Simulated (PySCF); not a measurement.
# C3H10BN: NMR shifts at several levels of theory, part 2 of 2

PySCF 2.14.0. Atoms count from 0. The steps go on from the part before.

## 8. Nuclear shieldings: CAM-B3LYP/pcSseg-1

What the job is given:

```
{"job": {"kind": "nmr", "xc": "CAM-B3LYP", "basis": "pcSseg-1", "pop": false}, "charge": 0, "multiplicity": 1}
B     -2.656574    -0.053342    -0.066082
N     -1.423318    -0.314740     0.514138
C     -0.177618     0.378728     0.280612
C      0.870890    -0.480810    -0.414996
C      2.180165     0.256383    -0.640403
H     -3.601161    -0.750481     0.226634
H     -2.754279     0.866574    -0.847972
H     -1.341582    -1.090631     1.163382
H      0.234488     0.750754     1.237409
H     -0.397755     1.267163    -0.331703
H      1.050922    -1.388885     0.188298
H      0.455147    -0.831793    -1.374539
H      2.623414     0.589898     0.311776
H      2.920469    -0.381751    -1.145039
H      2.032629     1.151448    -1.265833
```

Method: GIAO CAM-B3LYP/pcSseg-1 NMR shielding, non-relativistic, gas phase.

What it wrote:

```text
coarse grid: 11608 points
cycle   1  E = -199.7674505504  dE =  3.514e-01  |g| = 3.113e-01  |ddm| = 3.069e+00
cycle   2  E = -199.7795866245  dE = -1.214e-02  |g| = 2.580e-01  |ddm| = 4.174e-01
cycle   3  E = -199.7935548820  dE = -1.397e-02  |g| = 5.006e-02  |ddm| = 1.788e-01
cycle   4  E = -199.7940049022  dE = -4.500e-04  |g| = 2.290e-02  |ddm| = 4.120e-02
cycle   5  E = -199.7941197252  dE = -1.148e-04  |g| = 3.815e-03  |ddm| = 1.701e-02
cycle   6  E = -199.7941231922  dE = -3.467e-06  |g| = 8.105e-04  |ddm| = 3.586e-03
final grid: 109544 points
cycle   7  E = -199.8329572070  dE = -2.370e-05  |g| = 4.072e-03  |ddm| = 1.311e-02
cycle   8  E = -199.8329571385  dE =  6.844e-08  |g| = 4.223e-03  |ddm| = 5.689e-03
cycle   9  E = -199.8329612283  dE = -4.090e-06  |g| = 3.821e-04  |ddm| = 2.765e-03
cycle  10  E = -199.8329612539  dE = -2.557e-08  |g| = 1.840e-04  |ddm| = 3.163e-04
cycle  11  E = -199.8329612612  dE = -7.275e-09  |g| = 1.871e-05  |ddm| = 1.438e-04
cycle  12  E = -199.8329612613  dE = -1.103e-10  |g| = 6.600e-06  |ddm| = 2.568e-05
converged SCF energy = -199.8329612613

GIAO shielding tensors (ppm)
atom      isotropic    diamagn.    paramagn.     s11        s22        s33       span
  0 B       60.254     195.751    -135.497     24.422     43.512    112.827     88.406
  1 N      109.227     319.967    -210.740    -16.859    142.557    201.984    218.843
  2 C      126.159     245.431    -119.272    100.335    117.063    161.079     60.744
  3 C      150.372     247.184     -96.811    132.972    149.672    168.473     35.501
  4 C      169.532     244.501     -74.968    160.807    163.298    184.492     23.685
  5 H       26.787      28.927      -2.140     25.039     26.514     28.807      3.768
  6 H       26.624      30.488      -3.864     24.097     26.684     29.090      4.994
  7 H       26.790      32.057      -5.267     21.709     28.233     30.430      8.721
  8 H       28.369      31.224      -2.855     23.785     29.230     32.092      8.307
  9 H       28.365      32.285      -3.920     24.500     29.198     31.398      6.898
 10 H       29.970      31.526      -1.556     25.817     29.790     34.303      8.486
 11 H       29.945      31.540      -1.595     26.240     29.423     34.172      7.932
 12 H       30.499      28.996       1.503     26.518     28.573     36.406      9.888
 13 H       30.143      27.467       2.676     25.851     27.493     37.083     11.232
 14 H       30.446      29.131       1.315     26.270     28.649     36.420     10.150
```

Wall time 12 s (1 thread of Arm Neoverse V2, shared host); peak memory 0.71 GiB.

In short: δ C2 56.3, C3 32.1, C4 12.9, B0 39.1, H5 4.62, H7 4.54 ppm (means over like atoms).

## 9. NMR shieldings: wB97X-D/pcSseg-1

The job, as its differences from that of step 8:

```diff
@@ -1,2 +1,2 @@
-{"job": {"kind": "nmr", "xc": "CAM-B3LYP", "basis": "pcSseg-1", "pop": false}, "charge": 0, "multiplicity": 1}
+{"job": {"kind": "nmr", "xc": "wB97X-D", "basis": "pcSseg-1", "pop": false}, "charge": 0, "multiplicity": 1}
 B     -2.656574    -0.053342    -0.066082
```

Level: GIAO wB97X-D/pcSseg-1 NMR shielding, non-relativistic, gas phase.

What it wrote:

```text
coarse grid: 11608 points
cycle   1  E = -199.8304936603  dE =  3.955e-01  |g| = 2.853e-01  |ddm| = 3.058e+00
cycle   2  E = -199.8446154691  dE = -1.412e-02  |g| = 2.113e-01  |ddm| = 3.550e-01
cycle   3  E = -199.8534435159  dE = -8.828e-03  |g| = 4.541e-02  |ddm| = 1.374e-01
cycle   4  E = -199.8538659879  dE = -4.225e-04  |g| = 1.836e-02  |ddm| = 3.972e-02
cycle   5  E = -199.8539422526  dE = -7.626e-05  |g| = 2.845e-03  |ddm| = 1.525e-02
cycle   6  E = -199.8539445110  dE = -2.258e-06  |g| = 7.269e-04  |ddm| = 3.458e-03
final grid: 109544 points
cycle   7  E = -199.8847334324  dE = -1.307e-04  |g| = 6.274e-03  |ddm| = 3.548e-02
cycle   8  E = -199.8847347252  dE = -1.293e-06  |g| = 6.531e-03  |ddm| = 1.004e-02
cycle   9  E = -199.8847433745  dE = -8.649e-06  |g| = 5.305e-04  |ddm| = 3.487e-03
cycle  10  E = -199.8847434422  dE = -6.769e-08  |g| = 3.229e-04  |ddm| = 1.068e-03
cycle  11  E = -199.8847434703  dE = -2.815e-08  |g| = 3.737e-05  |ddm| = 3.595e-04
cycle  12  E = -199.8847434710  dE = -6.710e-10  |g| = 1.294e-05  |ddm| = 1.011e-04
converged SCF energy = -199.8847434710

GIAO shielding tensors (ppm)
atom      isotropic    diamagn.    paramagn.     s11        s22        s33       span
  0 B       64.853     196.168    -131.315     30.311     49.263    114.984     84.673
  1 N      115.791     320.550    -204.759     -5.812    148.423    204.761    210.573
  2 C      129.393     246.128    -116.736    104.039    120.547    163.592     59.553
  3 C      153.530     248.288     -94.758    136.535    152.843    171.214     34.679
  4 C      171.331     245.543     -74.212    163.012    165.377    185.605     22.594
  5 H       26.843      29.016      -2.172     25.090     26.557     28.883      3.793
  6 H       26.694      30.566      -3.872     24.217     26.725     29.139      4.923
  7 H       26.948      32.130      -5.182     21.781     28.259     30.804      9.023
  8 H       28.447      31.331      -2.884     23.803     29.274     32.264      8.461
  9 H       28.434      32.414      -3.980     24.485     29.272     31.546      7.061
 10 H       30.061      31.721      -1.660     25.850     29.834     34.500      8.650
 11 H       30.030      31.720      -1.691     26.248     29.465     34.375      8.126
 12 H       30.573      29.077       1.496     26.529     28.616     36.574     10.045
 13 H       30.220      27.581       2.639     25.884     27.499     37.277     11.393
 14 H       30.516      29.205       1.311     26.278     28.691     36.580     10.302
```

Wall time 11 s (1 thread of Arm Neoverse V2, shared host); peak memory 0.71 GiB.

This run: δ C2 55.1, C3 31.0, C4 13.2, B0 36.8, H5 4.61, H7 4.43 ppm (means over like atoms).

## 10. Nuclear shieldings: LC-wPBE/pcSseg-1

The job, as its differences from that of step 9:

```diff
@@ -1,2 +1,2 @@
-{"job": {"kind": "nmr", "xc": "wB97X-D", "basis": "pcSseg-1", "pop": false}, "charge": 0, "multiplicity": 1}
+{"job": {"kind": "nmr", "xc": "LC-wPBE", "basis": "pcSseg-1", "pop": false}, "charge": 0, "multiplicity": 1}
 B     -2.656574    -0.053342    -0.066082
```

Method: GIAO LC-wPBE/pcSseg-1 NMR shielding, non-relativistic, gas phase.

What it wrote:

```text
coarse grid: 11608 points
cycle   1  E = -199.7655377575  dE =  4.932e-01  |g| = 2.770e-01  |ddm| = 3.037e+00
cycle   2  E = -199.7851155188  dE = -1.958e-02  |g| = 1.582e-01  |ddm| = 3.267e-01
cycle   3  E = -199.7896977346  dE = -4.582e-03  |g| = 5.203e-02  |ddm| = 1.105e-01
cycle   4  E = -199.7903088336  dE = -6.111e-04  |g| = 1.409e-02  |ddm| = 4.512e-02
cycle   5  E = -199.7903534323  dE = -4.460e-05  |g| = 2.860e-03  |ddm| = 1.295e-02
cycle   6  E = -199.7903557406  dE = -2.308e-06  |g| = 7.015e-04  |ddm| = 3.742e-03
final grid: 109544 points
cycle   7  E = -199.8234045221  dE = -4.110e-05  |g| = 4.766e-03  |ddm| = 2.072e-02
cycle   8  E = -199.8234066190  dE = -2.097e-06  |g| = 3.980e-03  |ddm| = 5.556e-03
cycle   9  E = -199.8234099203  dE = -3.301e-06  |g| = 4.160e-04  |ddm| = 2.254e-03
cycle  10  E = -199.8234099578  dE = -3.744e-08  |g| = 2.106e-04  |ddm| = 3.990e-04
cycle  11  E = -199.8234099680  dE = -1.025e-08  |g| = 3.138e-05  |ddm| = 1.729e-04
cycle  12  E = -199.8234099684  dE = -3.877e-10  |g| = 9.195e-06  |ddm| = 4.800e-05
converged SCF energy = -199.8234099684

GIAO shielding tensors (ppm)
atom      isotropic    diamagn.    paramagn.     s11        s22        s33       span
  0 B       62.106     196.139    -134.033     24.055     43.861    118.403     94.347
  1 N      122.636     320.327    -197.691     -2.259    156.939    213.227    215.485
  2 C      135.693     245.690    -109.997    110.780    126.564    169.734     58.954
  3 C      159.821     247.914     -88.093    143.296    159.190    176.975     33.679
  4 C      176.134     245.311     -69.177    168.024    170.705    189.672     21.649
  5 H       26.617      28.863      -2.246     24.794     26.399     28.657      3.863
  6 H       26.495      30.368      -3.872     23.825     26.543     29.118      5.294
  7 H       26.916      32.169      -5.253     21.603     28.144     31.003      9.400
  8 H       28.484      31.239      -2.755     23.720     29.201     32.531      8.810
  9 H       28.393      32.287      -3.894     24.239     29.126     31.815      7.576
 10 H       30.029      31.613      -1.584     25.572     29.697     34.819      9.247
 11 H       29.987      31.586      -1.599     25.951     29.338     34.673      8.722
 12 H       30.539      28.945       1.594     26.314     28.524     36.779     10.465
 13 H       30.199      27.571       2.628     25.683     27.378     37.536     11.853
 14 H       30.478      29.059       1.420     26.050     28.595     36.790     10.740
```

Run time: 16 s. Hardware: 1 thread of Arm Neoverse V2, shared host; peak memory 0.71 GiB.

Key values: δ C2 52.9, C3 28.7, C4 12.4, B0 39.1, H5 4.77, H7 4.41 ppm (means over like atoms).

## 11. NMR shieldings: PBE0/STO-3G

The job, as its differences from that of step 10:

```diff
@@ -1,2 +1,2 @@
-{"job": {"kind": "nmr", "xc": "LC-wPBE", "basis": "pcSseg-1", "pop": false}, "charge": 0, "multiplicity": 1}
+{"job": {"kind": "nmr", "xc": "PBE0", "basis": "STO-3G", "pop": true}, "charge": 0, "multiplicity": 1}
 B     -2.656574    -0.053342    -0.066082
```

With the program's defaults for keys left out, this is: GIAO PBE0/STO-3G NMR shielding, non-relativistic, gas phase.

What it wrote:

```text
coarse grid: 11608 points
cycle   1  E = -197.3016937521  dE =  2.379e-01  |g| = 2.498e-01  |ddm| = 4.482e+00
cycle   2  E = -197.3020935841  dE = -3.998e-04  |g| = 2.613e-01  |ddm| = 6.125e-01
cycle   3  E = -197.3211049285  dE = -1.901e-02  |g| = 4.135e-02  |ddm| = 3.401e-01
cycle   4  E = -197.3216462773  dE = -5.413e-04  |g| = 1.002e-02  |ddm| = 6.521e-02
cycle   5  E = -197.3216768082  dE = -3.053e-05  |g| = 1.492e-03  |ddm| = 1.392e-02
cycle   6  E = -197.3216775850  dE = -7.768e-07  |g| = 2.328e-04  |ddm| = 2.524e-03
final grid: 109544 points
cycle   7  E = -197.3097181386  dE = -8.388e-06  |g| = 3.410e-03  |ddm| = 1.331e-02
cycle   8  E = -197.3097196682  dE = -1.530e-06  |g| = 2.719e-03  |ddm| = 8.223e-03
cycle   9  E = -197.3097219301  dE = -2.262e-06  |g| = 4.685e-04  |ddm| = 3.812e-03
cycle  10  E = -197.3097220010  dE = -7.096e-08  |g| = 6.319e-05  |ddm| = 6.490e-04
cycle  11  E = -197.3097220021  dE = -1.101e-09  |g| = 1.021e-05  |ddm| = 8.158e-05
cycle  12  E = -197.3097220022  dE = -3.450e-11  |g| = 1.145e-06  |ddm| = 1.511e-05
converged SCF energy = -197.3097220022

GIAO shielding tensors (ppm)
atom      isotropic    diamagn.    paramagn.     s11        s22        s33       span
  0 B       89.262     198.265    -109.003     59.002     66.544    142.239     83.237
  1 N      224.164     309.930     -85.766    149.293    244.944    278.255    128.962
  2 C      186.440     246.599     -60.159    165.056    179.864    214.401     49.344
  3 C      207.960     245.106     -37.146    197.227    206.662    219.990     22.763
  4 C      215.429     242.388     -26.959    208.635    209.022    228.630     19.995
  5 H       28.311      30.255      -1.943     26.439     28.156     30.340      3.901
  6 H       28.379      32.035      -3.656     25.555     27.932     31.651      6.096
  7 H       28.756      31.013      -2.257     22.644     28.983     34.640     11.996
  8 H       30.513      32.373      -1.860     24.997     29.883     36.659     11.662
  9 H       30.164      33.586      -3.422     24.707     30.033     35.753     11.046
 10 H       31.657      32.079      -0.423     25.869     30.409     38.692     12.823
 11 H       31.531      32.109      -0.577     25.859     30.186     38.549     12.691
 12 H       31.895      29.915       1.980     26.834     29.499     39.351     12.516
 13 H       31.662      28.485       3.176     26.532     28.160     40.293     13.760
 14 H       31.822      30.053       1.768     26.654     29.538     39.273     12.618
```

Wall time 2.4 s (1 thread of Arm Neoverse V2, shared host); peak memory 0.43 GiB.

Key values: δ C2 48.2, C3 26.7, C4 19.3, B0 39.5, H5 4.26, H7 3.85 ppm (means over like atoms).

## 12. Shielding tensors: PBE0/6-31G

The job, as its differences from that of step 11:

```diff
@@ -1,2 +1,2 @@
-{"job": {"kind": "nmr", "xc": "PBE0", "basis": "STO-3G", "pop": true}, "charge": 0, "multiplicity": 1}
+{"job": {"kind": "nmr", "xc": "PBE0", "basis": "6-31G", "pop": true}, "charge": 0, "multiplicity": 1}
 B     -2.656574    -0.053342    -0.066082
```

Method: GIAO PBE0/6-31G NMR shielding, non-relativistic, gas phase.

What it wrote:

```text
coarse grid: 11608 points
cycle   1  E = -199.6727701133  dE =  2.599e-01  |g| = 3.408e-01  |ddm| = 3.182e+00
cycle   2  E = -199.6747799081  dE = -2.010e-03  |g| = 3.470e-01  |ddm| = 6.935e-01
cycle   3  E = -199.7054845520  dE = -3.070e-02  |g| = 5.116e-02  |ddm| = 3.441e-01
cycle   4  E = -199.7060889993  dE = -6.044e-04  |g| = 2.107e-02  |ddm| = 6.302e-02
cycle   5  E = -199.7061901499  dE = -1.012e-04  |g| = 5.223e-03  |ddm| = 1.980e-02
cycle   6  E = -199.7061976354  dE = -7.485e-06  |g| = 5.558e-04  |ddm| = 6.299e-03
final grid: 109544 points
cycle   7  E = -199.6666009850  dE = -1.564e-05  |g| = 7.161e-03  |ddm| = 1.806e-02
cycle   8  E = -199.6665961985  dE =  4.787e-06  |g| = 8.527e-03  |ddm| = 1.504e-02
cycle   9  E = -199.6666145697  dE = -1.837e-05  |g| = 1.083e-03  |ddm| = 8.105e-03
cycle  10  E = -199.6666148693  dE = -2.996e-07  |g| = 1.532e-04  |ddm| = 9.554e-04
cycle  11  E = -199.6666148749  dE = -5.550e-09  |g| = 3.931e-05  |ddm| = 2.042e-04
cycle  12  E = -199.6666148753  dE = -4.676e-10  |g| = 5.371e-06  |ddm| = 5.584e-05
converged SCF energy = -199.6666148753

GIAO shielding tensors (ppm)
atom      isotropic    diamagn.    paramagn.     s11        s22        s33       span
  0 B       82.095     196.612    -114.516     54.175     63.219    128.891     74.716
  1 N      132.491     321.272    -188.781     17.958    161.770    217.745    199.787
  2 C      147.172     241.587     -94.415    121.997    138.856    180.662     58.666
  3 C      170.544     243.753     -73.210    153.958    169.453    188.220     34.262
  4 C      185.979     244.782     -58.803    178.005    180.314    199.619     21.614
  5 H       27.190      29.442      -2.252     25.326     27.393     28.852      3.525
  6 H       27.036      30.562      -3.525     24.323     27.385     29.400      5.077
  7 H       28.096      31.206      -3.110     23.059     28.931     32.297      9.238
  8 H       29.396      30.356      -0.960     24.548     30.198     33.441      8.893
  9 H       29.332      31.103      -1.771     25.069     30.195     32.734      7.665
 10 H       31.046      30.835       0.212     26.603     30.802     35.734      9.131
 11 H       30.886      30.534       0.352     26.738     30.358     35.562      8.823
 12 H       31.635      29.160       2.474     27.528     29.776     37.601     10.073
 13 H       31.413      28.867       2.546     27.013     28.796     38.430     11.417
 14 H       31.565      29.114       2.451     27.273     29.821     37.600     10.327
```

It took 4.5 s on 1 thread of Arm Neoverse V2, shared host; peak memory 0.44 GiB.

In short: δ C2 52.4, C3 29.0, C4 13.6, B0 31.1, H5 5.50, H7 4.52 ppm (means over like atoms).

## 13. Run by run: NMR shifts

Shifts (ppm) of some atoms, chosen among heavy atoms and hydrogens apart, means over like atoms, with basis size and wall time:

| run | C2 | C3 | C4 | H5 | H8 | B0 | N1 | functions | time |
| --- | --- | --- | --- | --- | --- | --- | --- | --- | --- |
| PBE0/pcSseg-1 | 56.1 | 31.5 | 13.1 | 4.68 | 2.99 | 37.0 | 156.5 | 135 | 8.1 s |
| mPW1PW91/pcSseg-1 | 55.8 | 31.4 | 13.3 | 4.64 | 2.98 | 36.9 | 154.8 | 135 | 8.1 s |
| WP04/pcSseg-1 | 56.0 | 32.7 | 15.1 | 4.02 | 2.84 | 36.8 | 138.0 | 135 | 8.5 s |
| B97-2/pcSseg-1 | 55.5 | 31.7 | 13.6 | 4.56 | 2.98 | 35.5 | 150.2 | 135 | 8.6 s |
| BHandHLYP/pcSseg-1 | 54.6 | 31.7 | 13.3 | 4.50 | 2.90 | 39.4 | 149.6 | 135 | 8.5 s |
| CAM-B3LYP/pcSseg-1 | 56.3 | 32.1 | 12.9 | 4.62 | 2.96 | 39.1 | 158.1 | 135 | 12 s |
| wB97X-D/pcSseg-1 | 55.1 | 31.0 | 13.2 | 4.61 | 2.94 | 36.8 | 148.2 | 135 | 11 s |
| LC-wPBE/pcSseg-1 | 52.9 | 28.7 | 12.4 | 4.77 | 2.89 | 39.1 | 145.1 | 135 | 16 s |
| PBE0/STO-3G | 48.2 | 26.7 | 19.3 | 4.26 | 2.27 | 39.5 | 70.5 | 35 | 2.4 s |
| PBE0/6-31G | 52.4 | 29.0 | 13.6 | 5.50 | 3.25 | 31.1 | 128.2 | 65 | 4.5 s |

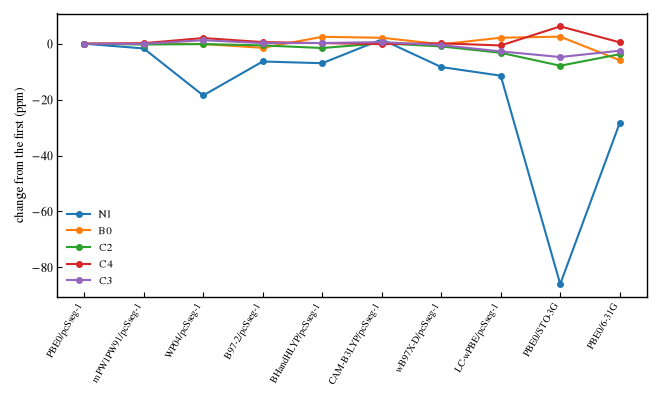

How five of the tabulated atoms move from run to run.

## 14. Outcome

What follows sums up all 2 parts.

| quantity | value |
| --- | --- |
| point group | C1 |
| rotational constants (main isotopes) | 17.53, 2.16, 2.14 GHz |
| 13C shifts against TMS (PBE0/pcSseg-1) | 56.1, 31.5, 13.1 ppm |
| 1H shifts against TMS (PBE0/pcSseg-1, means over atoms taken as alike) | 4.68, 4.65, 2.99, 1.36, 0.95 ppm |
| 11B shifts against BF3·OEt2 (PBE0/pcSseg-1) | 37.0 ppm |
| 15N shifts against NH3 (PBE0/pcSseg-1) | 156.5 ppm |
| range of the shift of N1 | 70.5 to 158.1 ppm |
| property runs in this session | 10, of which 0 failed and 1 gave unsound results |

In words: Single values in the summary come from the first run of each kind that ended normally (PBE0/pcSseg-1), which need not be the best level. The optimisation took 8 steps and gained 0.184 eV; among the close pairs (by a distance rule), C2–C3 changed most, from 1.567 to 1.524 Å. No frequency check was run at this level, so the end point may be a saddle. The most deshielded carbon is C2 (sp3 CH2 bonded to N), at 56.1 ppm: deshielded by the electronegative neighbour. At PBE0/pcSseg-1: The widest tensor belongs to N1: span 218 ppm, with a paramagnetic part of -211 ppm. Across the 10 runs the shift of N1 moves most, between 70.5 (PBE0/STO-3G) and 158.1 ppm (CAM-B3LYP/pcSseg-1). A minimal basis is unusable for shieldings, so that end is no result.
